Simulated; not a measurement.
# WSe2 (2H monolayer): band edges against the vacuum level

Wanted: ionisation potential and electron affinity of WSe2 (2H monolayer) from density functionals and G0W0.

Main program and level: unnamed code; density functionals and G0W0, plane waves, PAW, Coulomb interaction cut off across the vacuum.

## (1) The starting structure

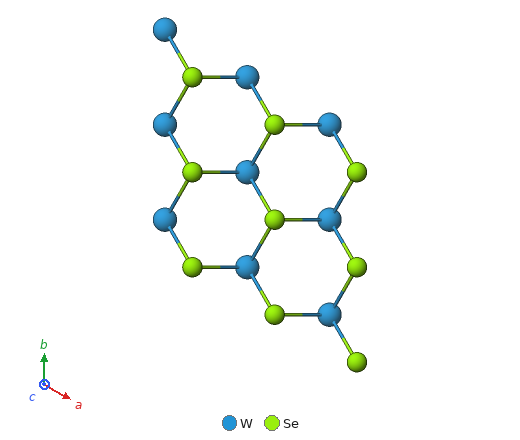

The cell as given, from above (tungsten blue, selenium green). 3×3×1 cells are drawn.

The cell holds 3 atoms: 1 W and 2 Se. Its edges and angles: a = 3.285 Å, b = 3.285 Å, c = 29.900 Å, α = 90.0°, β = 90.0°, γ = 120.0°. Vacuum lies along c.

The structure was relaxed with PBE-D3(BJ). In the band run's own cell and settings the largest force is 0.12 eV/Å. The runs that relaxed it are not among those shown. Spin-orbit coupling is left out unless a step names it. The Coulomb interaction is cut off across the vacuum.

## (2) PBE, 6×6×1 mesh

The cheap functional maps the bands first; the places of the edges decide which points the dearer methods must see.

This step: DFT, PBE, plane waves, PAW; PAW set soft_1.

Contents of input.yaml:

```yaml
crystal:
  lattice:
    - [3.2850216568, 0.0, 0.0]
    - [-1.6425108284, 2.8449122068, 0.0]
    - [0.0, 0.0, 29.9]
  atoms:
    - { symbol: W, position: [0.3333333333, 0.6666666667, 0.5] }
    - { symbol: Se, position: [0.6666666667, 0.3333333333, 0.5563468732] }
    - { symbol: Se, position: [0.6666666667, 0.3333333333, 0.4436531268] }
  periodic: [true, true, false]
kpoints:
  mp_grid: { grid: [6, 6, 1] }
  band_path:
    path:
      - [0, 0, 0]
      - [0.5, 0, 0]
      - [0.3333333333333, 0.3333333333333, 0]
      - [0, 0, 0]
    npoints: 10
hamiltonian:
  xc: pbe
  pseudopotentials: { kind: paw, paw: { folder: soft_1 } }
scf:
  occupations: { method: fermi_dirac, width: 0.02 }
  n_extra_bands: 5
output:
  eigenvalues: true
  forces: true
  stress: true
  write_density: true
  write_potential: true
  elf: true
  volumetric_format: npy
```

The run is started by

```console
$ dft run input.yaml --threads 2 --pin off --max-ram 73728MiB --backend cuda --events-out ev --progress --plain --runs-dir out --devices 1 --max-vram 13GiB
```

Numbers of over 12 decimals in the logs are rounded to 6 here.

The log of the run:

```text
scf.n_extra_bands = 5 over 23 filled bands (N_el = 46.0): the run solves 28 bands
GPUs: using 1 of 1 available (devices: 1).
Engine: dft, x86_64-unknown-linux-gnu
Pseudopotentials: kind: paw
Pseudopotential: W, paw, valence charge 14, recommended cutoff 420 eV (normal), soft_1/W.paw
Pseudopotential: Se, paw, valence charge 16, recommended cutoff 420 eV (normal), soft_1/Se.paw
Functional definition: PBE
  parameter kappa = 0.804
  parameter beta = 0.066725
  exchange = pbe_x(kappa = kappa, mu = beta*pi^2/3)
  correlation = pbe_c(beta = beta)
device memory: the entry about to start is reckoned to put 2.8 GiB on a device that reports 41.7 GiB free (of which the cap on the GPU budget leaves the run 13.0 GiB)
GPU FFT provider: cuFFT
GPU libraries: cuBLAS 13.8.2, cuFFT 12.4.0, cuSOLVER 12.3.4
Crystal: 3 atoms, lattice volume = 279.433 Å³
Basis set: ecut = 420 eV, 5559 PW (Γ), exchange–correlation on 48×48×400 points (8 copies of the dense FFT grid, shifted against one another)
Bands: 28, of which v1, the nominal top of the filled ones, is band 23 counted from 1 (22 counted from 0)
Symmetry: 12 space group operations
Space group: P-6m2 (ITA 187), of the structure as read, at distance tolerance 6.5e-5 Å
k-points: 7 of 36 (time reversal used)
Non-local potential: W, projectors of the file, l = 0: 3, l = 1: 2, l = 2: 2, l = 3: 1
Non-local potential: Se, projectors of the file, l = 0: 2, l = 1: 2, l = 2: 3, l = 3: 1
PAW form: soft (Blöchl's): semilocal exchange-correlation on the pseudo side does not see the compensation charge
PAW one-centre angular grid: W, 590 points (default); XC on 64 Gauss nodes
PAW one-centre angular grid: Se, 590 points (default); XC on 64 Gauss nodes
Initial density: superposition of atomic densities (neutral atoms: chi_scale 0, normalization atom)
Initial wavefunctions: pseudopotential atomic-orbital guess
GPU buffer pool allocated for 115200 grid points (all kernels)
GPU transforms: local potential and band sums: pruned to the plane-wave sphere, on 24×24×200
Functional: x = pbe(κ = 0.804, μ = 0.219515), c = pbe(β = 0.066725)
iter 1 solved again at ethr=2.39e-3 eV; its pass at ethr=3.10e-3 eV (dr2=1.10e0 eV) is discarded
SCF iter   1: F=—  HF=-21326.063203 eV  |F-HF|=—  |Δ(HF+E_count)|=         —  Δρ=1.59e-2  dr2=1.09e0  ethr=2.39e-3  ⟨swp⟩=1.6  Hψ=1674  notcnv=0
preconditioner: auto → Resta (q_TF=auto, 2.020 Å⁻¹)  ε∞=2.1  [insulator: Δε(μ)=1.597 eV  Ē_g=9.036 eV  σ=0.020 eV  W_gap=1.00  n_scr=18 (ndim 8)  ℏωp=9.4 eV  f_vac=0.757  D(μ)=0.00/eV (n_scr^D=0)  ε∞_Penn≈2.1  vacuum switching on, ρ_ref=5.9e-3 e/Å³]
SCF iter   2: F=—  HF=-21325.793099 eV  |F-HF|=—  |Δ(HF+E_count)|=   2.70e-1  Δρ=8.33e-3  dr2=1.71e-1  ethr=2.38e-3  ⟨swp⟩=4.1  Hψ=364  notcnv=0
SCF iter   3: F=—  HF=-21325.803122 eV  |F-HF|=—  |Δ(HF+E_count)|=   1.00e-2  Δρ=5.46e-3  dr2=2.89e-1  ethr=3.72e-4  ⟨swp⟩=3.9  Hψ=449  notcnv=0  defer=7
SCF iter   4: F=—  HF=-21325.763051 eV  |F-HF|=—  |Δ(HF+E_count)|=   4.01e-2  Δρ=1.81e-3  dr2=9.31e-3  ethr=3.72e-4  ⟨swp⟩=3.0  Hψ=291  notcnv=0  defer=7
SCF iter   5: F=—  HF=-21325.762808 eV  |F-HF|=—  |Δ(HF+E_count)|=   2.44e-4  Δρ=3.23e-4  dr2=2.94e-4  ethr=2.02e-5  ⟨swp⟩=3.7  Hψ=455  notcnv=0  defer=7
SCF iter   6: F=—  HF=-21325.762796 eV  |F-HF|=—  |Δ(HF+E_count)|=   1.16e-5  Δρ=1.14e-4  dr2=2.68e-5  ethr=6.40e-7  ⟨swp⟩=4.3  Hψ=469  notcnv=0  defer=7
SCF iter   7: F=—  HF=-21325.762971 eV  |F-HF|=—  |Δ(HF+E_count)|=   1.75e-4  Δρ=1.84e-5  dr2=9.71e-7  ethr=5.83e-8  ⟨swp⟩=3.3  Hψ=417  notcnv=0  defer=7
SCF iter   8: F=-21325.762971 eV  HF=-21325.762971 eV  |F-HF|=2.52e-8  |Δ(HF+E_count)|=   2.25e-7  Δρ=4.91e-6  dr2=6.85e-8  ethr=2.17e-10  ⟨swp⟩=26.6  Hψ=2474  notcnv=0
SCF 1 converged in 8 iterations: F = -21325.762971 eV  dr2 = 6.85e-8
[...]
device memory: the entry about to start is reckoned to put 2.4 GiB on a device that reports 41.5 GiB free (of which the cap on the GPU budget leaves the run 13.0 GiB)
NSCF: frozen V_eff on 31 k-points, pencils in batches of 32, up to order 124
WARN: The input density's exchange-correlation potential varies sharply where the density is thin. Do not read a vacuum level from v_tot or v_xc, or from such a field of the output density. On a cell that repeats whose density bears no net charge and no dipole along the vacuum's axis use v_es (v_loc + v_h of the components); under efield.dipole_correction with no amplitude use v_es + v_field, which holds any external [...]
SCF converged after 8 iterations
Free energy (F): -21325.762971 eV
Harris-Foulkes:  -21325.762971 eV  (|F-HF|=2.52e-8)
Internal energy: -21325.762971 eV  (E = F + TS)
E sigma→0 (E₀):  -21325.762971 eV
Fermi energy:    -4.239576 eV
--- Per-component energies (eV) ---
  E_band       = -1655.546159
  E_kinetic    = 644.230219
  E_local      = -123780.123779  (includes V_loc(G=0)·N_el)
  E_nonlocal   = -733.820089
  E_hartree    = 61582.477972
  E_xc         = -438.536179
  E_vxc        = -413.027827  (∫ρ·V_xc dr)
  E_paw        = -12837.529951  (= ΣΔE_a)
  E_vpaw       = -537.725917  (= ΣTr[D̂ρ^β])
  E_aug_tail   = -0.000616  (compensation charges beyond the density's cutoff)
  E_ewald      = 54237.539453
  E_smearing   = -0.000000  (= −TS)
  E_closure    = 0.000000  (closes the sum)
  Σ components = -21325.762971   (vs F -21325.762971, Δ=0.00e0)
--- Forces (eV/Å), atoms counted from 1 ---
  atom   1  W      0.00000000     0.00000000     0.00000000
  atom   2  Se    -0.00000000     0.00000000     0.11552497
  atom   3  Se    -0.00000000     0.00000000    -0.11552497
  max |Σ_I F_I| component: 2.78e-17 eV/Å
--- 2D stress c σ (N/m, compression-positive) ---
        1.824497       0.000000       0.000000
       -0.000000       1.824497       0.000000
        0.000000       0.000000       0.000000
  P = ½ c Tr σ = 1.8245 N/m
--- Band table (eV; the first three rows and the last of 7) ---
  k-point 0: bands = [... 19 lower, -7.3205, -6.2215, -6.2215, -5.4832, -2.0622, -2.0622, -1.9105, -1.9105, ... 1 higher]
  k-point 1: bands = [... 19 lower, -6.9659, -6.8195, -6.3931, -5.6633, -2.9760, -2.5010, -2.3518, -1.4801, ... 1 higher]
  k-point 2: bands = [... 19 lower, -7.6756, -7.0684, -6.3146, -6.2190, -2.9264, -2.7262, -1.8160, -0.8175, ... 1 higher]
  k-point 6: bands = [... 19 lower, -8.7996, -8.3892, -7.4604, -5.0532, -3.3797, -2.2789, -1.5254, -0.0513, ... 1 higher]
```

Wall time 4.4 s (1 × NVIDIA H100 80GB HBM3 (shared by 6 runs) with 2 threads of AMD EPYC 7R13 (Zen 3), shared host); peak memory 1 GiB.

Reading the cycles: dr2 is the Hartree energy of the density residual (eV), the measure of convergence; HF is the Harris–Foulkes estimate of the energy, which meets the free energy F at convergence.

Numbers from this step:

| Item | Value |
| --- | --- |
| filled bands | 23 |
| gap | 1.651 eV |
| valence top at | K |
| conduction bottom at | k = (0.167, 0.167, 0.000) |
| least direct gap | 1.674 eV |
| cell height | 29.9 Å |
| thickness between outer atoms | 3.370 Å |
| ionisation potential (top face) | 5.053 eV |
| electron affinity (top face) | 3.402 eV |

The gap is indirect, with the least direct gap 0.02 eV higher.

The planar mean of the electrostatic potential energy by height above the sheet's middle:

```tsv
height above the sheet's middle (Å)	planar mean of the electrostatic potential energy (eV)
-6	-2.1e-4
-4	-0.0556
-2	-8.30
0	-18.6
2	-8.30
4	-0.0556
6	-2.1e-4
```

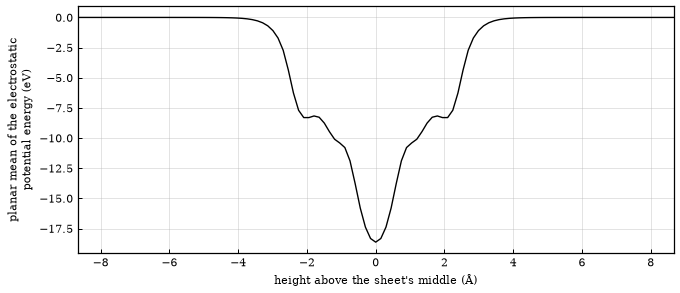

Planar mean of the electrostatic potential energy, plotted against height above the sheet's middle.

## (3) HSE06, 6×6×1 mesh

HSE06 mixes in a quarter of exact exchange at short range. Exchange couples all pairs of k points, which makes a full band path dear, so levels are read on the mesh and at chosen points.

This step: DFT, HSE06, plane waves, PAW; PAW set soft_1.

input.yaml, as its differences from that of step 2:

```diff
@@ -14,12 +14,12 @@
     path:
-      - [0, 0, 0]
-      - [0.5, 0, 0]
-      - [0.3333333333333, 0.3333333333333, 0]
-      - [0, 0, 0]
-    npoints: 10
+      - [0.0, 0.0, 0.0]
+      - [0.5, 0.0, 0.0]
+      - [0.3333333333, 0.3333333333, 0.0]
+      - [0.1666666667, 0.1666666667, 0.0]
+    npoints: 1
 hamiltonian:
-  xc: pbe
+  xc: hse06
   pseudopotentials: { kind: paw, paw: { folder: soft_1 } }
 scf:
-  occupations: { method: fermi_dirac, width: 0.02 }
+  occupations: { method: fixed }
   n_extra_bands: 5
@@ -27,4 +27,2 @@
   eigenvalues: true
-  forces: true
-  stress: true
   write_density: true
```

The log of the run:

```text
[...]
GPUs: using 1 of 1 available (devices: 1).
[...]
davidson cushion auto → on  (no smearing: the cushion is to keep the highest requested band from converging to the state above it; pin scf.eigensolver.cushion to override)
[...]
GPU FFT provider: cuFFT
GPU libraries: cuBLAS 13.8.2, cuFFT 12.4.0, cuSOLVER 12.3.4
Crystal: 3 atoms, lattice volume = 279.433 Å³
Basis set: ecut = 420 eV, 5559 PW (Γ)
Bands: 28, of which v1, the nominal top of the filled ones, is band 23 counted from 1 (22 counted from 0)
Symmetry: 12 space group operations
[...]
k-points: 7 of 36 (time reversal used)
[...]
GPU buffer pool allocated for 115200 grid points (all kernels)
[...]
SCF iter   5: F=-21325.764787 eV  HF=-21325.764898 eV  |F-HF|=1.11e-4  |Δ(HF+E_count)|=   1.99e-3  Δρ=4.27e-4  dr2=2.55e-4  ethr=4.37e-5  ⟨swp⟩=2.9  Hψ=443  notcnv=0
SCF 1 stopped early in 5 iterations: F = -21325.764787 eV  dr2 = 2.55e-4
[...]
hybrid SCF converged: 2 outer / 10 inner (+5 warm-up), last move |dexx| = 6.10e-7 eV, tail = 2.82e-7 eV
Stability not checked: this state was not tested for a lower state beside it, because the functional holds exact exchange (a hybrid, or Hartree-Fock), whose exchange loop this test does not read (fock_operator; see scf.lower_state_search)
Free energy (F): -21329.667186 eV
Frozen-core exchange: fock
[...]
Internal energy: -21329.667186 eV  (E = F + TS)
E sigma→0 (E₀):  -21329.667186 eV
Fermi energy:    -5.438596 eV
[...]
--- Band table (eV; the first three rows and the last of 7) ---
  k-point 0: bands = [... 19 lower, -8.0425, -6.7716, -6.7716, -5.9229, -1.7860, -1.7860, -1.6393, -1.6393, ... 1 higher]
  k-point 1: bands = [... 19 lower, -7.6685, -7.4449, -7.0272, -6.1471, -2.7790, -2.2258, -2.1314, -1.1314, ... 1 higher]
  k-point 2: bands = [... 19 lower, -8.4193, -7.7810, -6.8873, -6.8401, -2.7319, -2.5196, -1.4836, -0.3874, ... 1 higher]
  k-point 6: bands = [... 19 lower, -9.7030, -9.2380, -8.2259, -5.4386, -3.2858, -1.9931, -1.1712, 0.5008, ... 1 higher]
  the weakly bound empty levels are not read free of the cell's end (exact_exchange)
```

Run time: 15 s. Hardware: 1 × NVIDIA H100 80GB HBM3 (shared by 6 runs) with 2 threads; peak memory 1.4 GiB; 17 s of CPU time.

This step gave:

- gap: 2.153 eV
- valence top at: K
- conduction bottom at: K
- least direct gap: 2.153 eV
- cell height: 29.9 Å
- thickness between outer atoms: 3.370 Å
- ionisation potential (top face): 5.439 eV
- electron affinity (top face): 3.286 eV
- exact-exchange fraction: 0.25

The gap stands +0.50 eV against PBE, and the conduction bottom moves to (0.333, 0.333, 0.000).

## (4) G0W0@PBE, 208 bands, 6×6×1 mesh

G0W0 replaces the xc potential by the self-energy, built once from these orbitals. Only a window of levels is corrected, while the sums run over the empty bands that the input names. This step takes PAW set soft_1 files.

This step: G0W0 on PBE, plane waves, PAW; PAW set soft_1.

Contents of input.yaml:

```yaml
crystal:
  lattice:
    - [3.2850216568, 0.0, 0.0]
    - [-1.6425108284, 2.8449122068, 0.0]
    - [0.0, 0.0, 29.9]
  atoms:
    - { symbol: W, position: [0.3333333333, 0.6666666667, 0.5] }
    - { symbol: Se, position: [0.6666666667, 0.3333333333, 0.5563468732] }
    - { symbol: Se, position: [0.6666666667, 0.3333333333, 0.4436531268] }
  periodic: [true, true, false]
kpoints:
  mp_grid: { grid: [6, 6, 1] }
hamiltonian:
  xc: pbe
  pseudopotentials: { kind: paw, paw: { folder: soft_1 } }
scf:
  occupations: { method: fixed }
gw:
  n_empty_bands: 185
  ecut_chi: 44
  qp_bands: [v2, c2]
  qp_kpoints: band_edges
  screening: { model: contour_deformation }
```

The log of the run:

```text
GPUs: using 1 of 1 available (devices: 1).
[...]
GPU FFT provider: cuFFT
GPU libraries: cuBLAS 13.8.2, cuFFT 12.4.0, cuSOLVER 12.3.4
Crystal: 3 atoms, lattice volume = 279.433 Å³
Basis set: ecut = 420 eV, 5559 PW (Γ)
Bands: 28, of which v1, the nominal top of the filled ones, is band 23 counted from 1 (22 counted from 0)
Symmetry: 12 space group operations
[...]
k-points: 7 of 36 (time reversal used)
[...]
1    25     -2.5005   -13.6208    -3.6085   -18.0500  0.7446    -1.6556    -1.6799  root
[...]
6    22     -7.4600   -19.4168     2.6786   -16.5794  0.7094    -7.6199    -7.6189  root
     6    23     -5.0528   -18.4722     0.7288   -17.8068  0.7351    -4.9895    -4.9894  root
     6    24     -3.3793   -15.5661    -3.3335   -19.7196  0.7324    -2.5371    -2.5592  root
     6    25     -2.2785   -12.5583    -3.7543   -17.0468  0.7394    -1.5243    -1.5442  root
[key lines of the parts left out:]
SCF converged after 9 iterations
Free energy (F): -21325.762959 eV
Fermi energy:    -5.052835 eV
```

Run time: 10 s. Hardware: 1 × NVIDIA H100 80GB HBM3 (shared by 6 runs) with 2 threads; peak memory 1.3 GiB.

This step gave:

| Quantity | Value |
| --- | --- |
| bands summed | 208 |
| plane waves in the screening matrix | 183 |
| G0W0 gap on the mesh | 2.262 eV |
| k of the valence top | 0.3333, 0.3333, 0 |
| k of the conduction bottom | 0.1667, 0.1667, 0 |
| starting gap on the mesh | 1.651 eV |
| least direct G0W0 gap on the computed points | 2.430 eV |

The gap on the mesh goes from 1.65 eV to 2.26 eV, a correction of +0.61 eV. Between the two edge states, bare exchange in place of the xc potential would open the gap by 4.51 eV, and correlation takes back 3.90 eV.

## (5) G0W0@PBE, 477 bands, 6×6×1 mesh

Bands and screening cutoff are moved together, since each hides the error of the other.

input.yaml, as its differences from that of step 4:

```diff
@@ -17,5 +17,6 @@
   occupations: { method: fixed }
+  convergence: { dr2_threshold: 1.0e-10 }
 gw:
-  n_empty_bands: 185
-  ecut_chi: 44
+  n_empty_bands: 454
+  ecut_chi: 80.0
   qp_bands: [v2, c2]
```

The log of the run:

```text
GPUs: using 1 of 1 available (devices: 1).
[...]
GPU FFT provider: cuFFT
GPU libraries: cuBLAS 13.8.2, cuFFT 12.4.0, cuSOLVER 12.3.4
Crystal: 3 atoms, lattice volume = 279.433 Å³
Basis set: ecut = 420 eV, 5559 PW (Γ)
Bands: 28, of which v1, the nominal top of the filled ones, is band 23 counted from 1 (22 counted from 0)
Symmetry: 12 space group operations
[...]
k-points: 7 of 36 (time reversal used)
[...]
1    25     -2.5005   -13.6208    -3.8764   -18.0500  0.7397    -1.9381    -1.9479  root
[...]
6    22     -7.4600   -19.4168     2.3943   -16.5794  0.7057    -7.9120    -7.9031  root
     6    23     -5.0528   -18.4721     0.4424   -17.8068  0.7296    -5.2768    -5.2757  root
     6    24     -3.3793   -15.5661    -3.6362   -19.7196  0.7253    -2.8542    -2.8620  root
     6    25     -2.2785   -12.5583    -3.9908   -17.0468  0.7349    -1.7725    -1.7808  root
[key lines of the parts left out:]
SCF converged after 11 iterations
Free energy (F): -21325.762959 eV
Fermi energy:    -5.052813 eV
```

Wall time 14 s (1 × NVIDIA H100 80GB HBM3 (shared by 6 runs) with 2 threads); peak memory 1.7 GiB.

This step gave:

- bands summed: 477
- plane waves in the screening matrix: 493
- G0W0 gap on the mesh: 2.293 eV
- k of the valence top: 0.3333, 0.3333, 0
- k of the conduction bottom: 0.1667, 0.1667, 0
- starting gap on the mesh: 1.651 eV
- least direct G0W0 gap on the computed points: 2.414 eV

Against the run with 6×6×1 mesh, 185 empty bands, screening to 44 eV, PAW set soft_1 files, the gap moves by +0.03 eV.

## (6) Edges on one scale

Energies in eV below the vacuum level of the top face. Times are wall times on 1 × NVIDIA H100 80GB HBM3 (shared by 6 runs) with 2 threads of AMD EPYC 7R13 (Zen 3), shared host, good to a factor of about two.

```tsv
level	mesh	ionisation potential	electron affinity	difference	time
PBE	6×6×1	5.05	3.40	1.65	4.4 s
HSE06	6×6×1	5.44	3.29	2.15	15 s
G0W0@PBE, 208 bands	6×6×1	4.99	2.73	2.26	10 s
G0W0@PBE, 477 bands	6×6×1	5.28	2.98	2.29	14 s
```

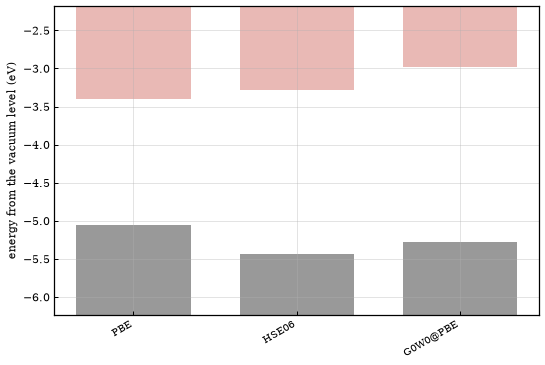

Valence (lower) and conduction (upper) bands against the vacuum level.

## (7) Summary of results

```json
{
 "PBE": "IP 5.05 eV, EA 3.40 eV",
 "HSE06": "IP 5.44 eV, EA 3.29 eV",
 "G0W0@PBE, 477 bands (short of the band limit)": "IP 5.28 eV, EA 2.98 eV",
 "estimated G0W0 limit": "IP 5.50 eV, EA 3.18 eV",
 "known limits": "not at the basis limit; coarse mesh for a sheet; no spin-orbit coupling"
}
```

**Reading.** From 208 to 477 bands the ionisation potential grows by +0.29 eV while the gap changes by +0.03 eV. A line in one over the bands estimates limits of 5.50 eV and 3.18 eV. Against PBE, G0W0 at that limit moves the valence edge by −0.44 eV and the conduction edge by +0.22 eV. Absolute G0W0 levels, the valence edge above all, usually converge more slowly with bands than the gap, and all values hold for this one mesh. The mesh in the plane is coarse for a sheet; gap and any exciton binding can still move on denser ones. The many-body steps are scalar-relativistic: spin-orbit coupling is not in them.

[Paths, hosts, dates, memory and timing lines, banners, echoed tables and standing remarks are left out of the program output.]

[Logs are printed without paths, hosts, clocks, repeated set-up lines and the standing remarks that a program may print on its own settings, such as how far it seeks lower states.]

[Runs of the session that timed out or met a known fault of the program may be left out.]

[Cells called generated may have been cut or substituted from an entry of the Crystallography Open Database or the Materials Project.]

[Hosts, paths, dates, database ids (printed as entryN), source tags and the programs' standing remarks are cut or masked in the printed files.]
